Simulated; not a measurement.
**One shape, several levels: C6H4F2 (SMILES Fc1cccc(F)c1)**

We compute a comparison of 6 runs (BHLYP/6-31G*, PBE/6-31G*, r2SCAN/6-31G*, B3LYP/6-31G*, MP2/6-31G*, CCSD/6-31G*) of C6H4F2. 

Program for the calculation: unnamed code.

33 further runs of the same task are left out: 33 set aside as unsound or not needed. Runs told in other sessions of the task aren't counted.

## (1) The structure to begin with

C6H4F2: 12 atoms, total charge 0, spin state singlet. As SMILES, `Fc1cccc(F)c1`. The C4–H10 distance was set to 1.625 Å, away from the relaxed value. At this shape a bond of the SMILES string is far longer than usual.

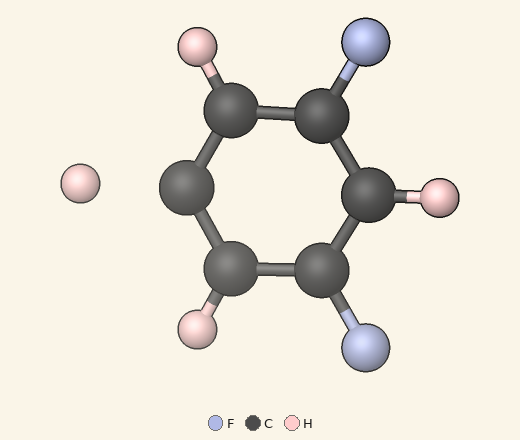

The structure, seen from a chosen angle (fluorine light blue, carbon dark grey, hydrogen pink).

## (2) A single-point energy at BHLYP/6-31G(d) (spherical functions) (run 1)

File in.yaml:

```yaml
crystal:
  periodic: [false, false, false]
  atoms:
    - {symbol: F, position_ang: [0.242623, -1.946587, 2.259486]}
    - {symbol: C, position_ang: [-0.053657, -1.138867, 1.236986]}
    - {symbol: C, position_ang: [0.925693, -0.302637, 0.736796]}
    - {symbol: C, position_ang: [0.599683, 0.528353, -0.324334]}
    - {symbol: C, position_ang: [-0.673777, 0.524583, -0.873034]}
    - {symbol: C, position_ang: [-1.615027, -0.331367, -0.334504]}
    - {symbol: F, position_ang: [-2.847507, -0.348457, -0.850664]}
    - {symbol: C, position_ang: [-1.335047, -1.176267, 0.722036]}
    - {symbol: H, position_ang: [1.914903, -0.310757, 1.175256]}
    - {symbol: H, position_ang: [1.729470, 1.523770, -0.935360]}
    - {symbol: H, position_ang: [-0.942827, 1.167203, -1.700974]}
    - {symbol: H, position_ang: [-2.087087, -1.838857, 1.128756]}
basis:
  gaussian: {orbitals: 6-31G_st_-spherical.json}
hamiltonian: {xc: {name: BHLYP}}
accuracy: high
output: {orbitals: {seedname: orbitals}}
```

The basis set 6-31G* is read from a file made from the Basis Set Exchange's data (not shown).

Command:

```sh
$ dft run in.yaml --threads 1 --pin off --max-ram 3480MiB --events-out events.jsonl --progress --plain --runs-dir runs
```

Output:

```text
Warning: RAYON_NUM_THREADS=1 ignored (pool sized by the plan → 1); use --threads N
Functional definition: BHLYP
  name "BHLYP"
  parameter a = 0.5
  exchange = (1 - a)*b88_x + a*exact_x
  correlation = lyp_c
2918 factors; integrals over basis functions are off by at most 7.4e-9 eV
mean field evaluation 1: about -11708.2219 eV, gradient 4.0e1 eV
mean field evaluation 2: about -11709.6669 eV, gradient 3.2e1 eV
mean field evaluation 4: about -11712.0441 eV, gradient 2.9e0 eV
mean field evaluation 8: about -11712.1507 eV, gradient 1.9e-1 eV
mean field evaluation 16: about -11712.1508 eV, gradient 7.9e-5 eV
mean field -11712.15082470 eV, -430.4136040267 hartree, gradient 4.2e-8 eV, S^2 0.000000; 0 other end points of the search recorded, 0 dependent functions left out
reference -11712.15084984 eV, -430.4136049505 hartree; 29, 29 occupied and 91, 91 virtual orbitals, 2918 factors
Total energy: -11712.15084984 eV, -430.4136049505 hartree
```

Run time: 17 s. Hardware: 1 thread of Arm Neoverse V2, shared host; peak memory 0.52 GiB.

## (3) A single-point energy at PBE/6-31G(d) (spherical functions) (run 2)

File molecule.yaml:

```yaml
crystal:
  periodic: [false, false, false]
  atoms:
    - {symbol: F, position_ang: [0.242623, -1.946587, 2.259486]}
    - {symbol: C, position_ang: [-0.053657, -1.138867, 1.236986]}
    - {symbol: C, position_ang: [0.925693, -0.302637, 0.736796]}
    - {symbol: C, position_ang: [0.599683, 0.528353, -0.324334]}
    - {symbol: C, position_ang: [-0.673777, 0.524583, -0.873034]}
    - {symbol: C, position_ang: [-1.615027, -0.331367, -0.334504]}
    - {symbol: F, position_ang: [-2.847507, -0.348457, -0.850664]}
    - {symbol: C, position_ang: [-1.335047, -1.176267, 0.722036]}
    - {symbol: H, position_ang: [1.914903, -0.310757, 1.175256]}
    - {symbol: H, position_ang: [1.729470, 1.523770, -0.935360]}
    - {symbol: H, position_ang: [-0.942827, 1.167203, -1.700974]}
    - {symbol: H, position_ang: [-2.087087, -1.838857, 1.128756]}
basis:
  gaussian: {orbitals: 6-31G_st_-spherical.json}
hamiltonian: {xc: pbe}
accuracy: high
output: {orbitals: {seedname: orbitals}}
```

The basis set 6-31G* is read from a file made from the Basis Set Exchange's data (not shown).

Command:

```sh
$ dft run molecule.yaml --threads 1 --pin off --max-ram 3480MiB --events-out events.jsonl --progress --plain --runs-dir runs
```

Output:

```text
Warning: RAYON_NUM_THREADS=1 ignored (pool sized by the plan → 1); use --threads N
Functional definition: PBE
  name "PBE"
  parameter kappa = 0.804
  parameter beta = 0.06672455060314922
  exchange = pbe_x(kappa = kappa, mu = beta*pi^2/3)
  correlation = pbe_c(beta = beta)
2918 factors; integrals over basis functions are off by at most 7.4e-9 eV
mean field evaluation 1: about -11695.5775 eV, gradient 6.0e1 eV
mean field evaluation 2: about -11680.9025 eV, gradient 9.2e1 eV
mean field evaluation 4: about -11704.9148 eV, gradient 8.7e0 eV
mean field evaluation 8: about -11705.0981 eV, gradient 2.1e-1 eV
mean field evaluation 16: about -11705.0982 eV, gradient 2.5e-4 eV
mean field -11705.09820241 eV, -430.1544249382 hartree, gradient 4.2e-8 eV, S^2 0.000000; 0 other end points of the search recorded, 0 dependent functions left out
reference -11705.09820488 eV, -430.1544250288 hartree; 29, 29 occupied and 91, 91 virtual orbitals, 2918 factors
Total energy: -11705.09820488 eV, -430.1544250288 hartree
```

It took 13 s on 1 thread of Arm Neoverse V2, shared host; peak memory 0.41 GiB.

Run 3 isn't shown in full; the table further down has it.

## (4) A single-point energy at B3LYP/6-31G(d) (Cartesian functions) (run 4)

File input.yaml:

```yaml
crystal:
  periodic: [false, false, false]
  atoms:
    - symbol: F
      position_ang: [0.242623, -1.946587, 2.259486]
    - symbol: C
      position_ang: [-0.053657, -1.138867, 1.236986]
    - symbol: C
      position_ang: [0.925693, -0.302637, 0.736796]
    - symbol: C
      position_ang: [0.599683, 0.528353, -0.324334]
    - symbol: C
      position_ang: [-0.673777, 0.524583, -0.873034]
    - symbol: C
      position_ang: [-1.615027, -0.331367, -0.334504]
    - symbol: F
      position_ang: [-2.847507, -0.348457, -0.850664]
    - symbol: C
      position_ang: [-1.335047, -1.176267, 0.722036]
    - symbol: H
      position_ang: [1.914903, -0.310757, 1.175256]
    - symbol: H
      position_ang: [1.729470, 1.523770, -0.935360]
    - symbol: H
      position_ang: [-0.942827, 1.167203, -1.700974]
    - symbol: H
      position_ang: [-2.087087, -1.838857, 1.128756]
basis:
  gaussian:
    orbitals: "6-31G*"
output: {orbitals: {seedname: orbitals}}
hamiltonian:
  xc: {name: B3LYP}
accuracy: high
```

Command:

```sh
$ dft run input.yaml --threads 1 --pin off --max-ram 3480MiB --events-out events.jsonl --progress --plain --runs-dir runs
```

Output:

```text
Warning: RAYON_NUM_THREADS=1 ignored (pool sized by the plan → 1); use --threads N
Functional definition: B3LYP
  name "B3LYP"
  parameter a0 = 0.2
  parameter ax = 0.72
  parameter ac = 0.81
  exchange = (1 - a0 - ax)*slater_x + ax*b88_x + a0*exact_x
  correlation = (1 - ac)*vwn_rpa_c + ac*lyp_c
2969 factors; integrals over basis functions are off by at most 6.0e-9 eV
mean field evaluation 1: about -11711.4598 eV, gradient 5.3e1 eV
mean field evaluation 2: about -11707.9772 eV, gradient 6.2e1 eV
mean field evaluation 4: about -11718.0372 eV, gradient 4.3e0 eV
mean field evaluation 8: about -11718.2302 eV, gradient 8.8e-2 eV
mean field evaluation 16: about -11718.2302 eV, gradient 7.2e-5 eV
mean field -11718.23023463 eV, -430.6370182208 hartree, gradient 7.8e-8 eV, S^2 0.000000; 0 other end points of the search recorded, 0 dependent functions left out
reference -11718.23027165 eV, -430.6370195812 hartree; 29, 29 occupied and 99, 99 virtual orbitals, 2969 factors
Total energy: -11718.23027165 eV, -430.6370195812 hartree
```

Run time: 18 s. Hardware: 1 thread of Arm Neoverse V2, shared host; peak memory 0.57 GiB.

Run 5 isn't shown in full; the table further down has it.

## (5) A single-point energy at CCSD/6-31G(d) (spherical functions) (run 6)

File input.yaml:

```yaml
crystal:
  periodic: [false, false, false]
  atoms:
    - {symbol: F, position_ang: [0.242623, -1.946587, 2.259486]}
    - {symbol: C, position_ang: [-0.053657, -1.138867, 1.236986]}
    - {symbol: C, position_ang: [0.925693, -0.302637, 0.736796]}
    - {symbol: C, position_ang: [0.599683, 0.528353, -0.324334]}
    - {symbol: C, position_ang: [-0.673777, 0.524583, -0.873034]}
    - {symbol: C, position_ang: [-1.615027, -0.331367, -0.334504]}
    - {symbol: F, position_ang: [-2.847507, -0.348457, -0.850664]}
    - {symbol: C, position_ang: [-1.335047, -1.176267, 0.722036]}
    - {symbol: H, position_ang: [1.914903, -0.310757, 1.175256]}
    - {symbol: H, position_ang: [1.729470, 1.523770, -0.935360]}
    - {symbol: H, position_ang: [-0.942827, 1.167203, -1.700974]}
    - {symbol: H, position_ang: [-2.087087, -1.838857, 1.128756]}
basis:
  gaussian:
    orbitals: 6-31G_st_-spherical.json
total_charge: 0
correlation:
  method: ccsd
  frozen_orbitals: {C: 1, F: 1, H: 0}
accuracy: high
scf:
  omitted_lower_state_checks: [cluster_reference, increment]
```

The basis set 6-31G* is read from a file made from the Basis Set Exchange's data (not shown).

Command:

```sh
$ dft run input.yaml --threads 1 --pin off --max-ram 3480MiB --events-out events.jsonl --progress --plain --runs-dir runs
```

Output (excerpt; [...] marks lines left out):

```text
Warning: RAYON_NUM_THREADS=1 ignored (pool sized by the plan → 1); use --threads N
Functional definition: HF
  name "HF"
[...]
2918 factors; integrals over basis functions are off by at most 7.4e-9 eV
[...]
mean field -11654.94510707 eV, -428.3113326793 hartree, gradient 3.3e-8 eV, S^2 0.000000; 0 other end points of the search recorded, 0 dependent functions left out; unrestricted orbitals would lower it
8 core orbitals not correlated: weight in the atoms' cores, before any rotation towards them, 1.000 or more for the frozen orbitals, at most 0.000 for the correlated occupied ones
reference -11654.94510707 eV, -428.3113326793 hartree; 21, 21 occupied and 91, 91 virtual orbitals, 2918 factors
second order -29.66471908 eV of doubles, -0.00000000 eV of singles
cycle   1  -29.51940450 eV  change    1.5e-1 eV  update   1.4e-1
[...]
cycle  23  -30.61621999 eV  change   5.4e-11 eV  update   1.0e-9
Total energy: -11685.56132706 eV, -429.4364580114 hartree
Checks for a lower state left out: cluster_reference, increment
```

It took 1.8 min on 1 thread of Arm Neoverse V2, shared host; peak memory 1.4 GiB.

## (6) The series

| run | level | Cartesian functions | frozen core orbitals | energy (Eh) | HOMO energy (eV) | LUMO energy (eV) | HOMO–LUMO gap (eV) | wall time |
| --- | --- | --- | --- | --- | --- | --- | --- | --- |
| 1 | BHLYP/6-31G* (spherical functions) | no | – | -430.413605 | -8.13 | 0.67 | 8.80 | 17 s |
| 2 | PBE/6-31G* (spherical functions) | no | – | -430.154425 | -5.98 | -1.36 | 4.62 | 13 s |
| 3 | r2SCAN/6-31G* (spherical functions) | no | – | -430.417744 | -6.30 | -1.27 | 5.03 | 24 s |
| 4 | B3LYP/6-31G* (Cartesian functions) | yes | – | -430.637020 | -6.90 | -0.66 | 6.24 | 18 s |
| 5 | MP2/6-31G* (spherical functions) | no | 8 | -429.401491 | – | – | – | 11 s |
| 6 | CCSD/6-31G* (spherical functions) | no | 8 | -429.436458 | – | – | – | 1.8 min |

## (7) What came out

```
                                          quantity          value
                               run 6: total energy  -429.43646 Eh
run 6: correlation energy (8 core orbitals frozen)    -1125.1 mEh
                              run 6: T1 diagnostic          0.013
```

Over runs 1, 2, 3, 4 the HOMO–LUMO gap runs from 4.62 eV (PBE/6-31G*) to 8.80 eV (BHLYP/6-31G*). Totals of different functionals can't be ranked against each other. In runs 5, 6 the log says that unrestricted orbitals would lower the reference, so the values rest on an unstable closed-shell determinant (other closed-shell runs at this shape may share the fault). In all runs a closed-shell determinant meets a far-stretched bond; if it breaks into open shells, such a determinant describes it badly, and no broken-symmetry solution was shown. All runs together took 3.1 min, the longest 1.8 min.
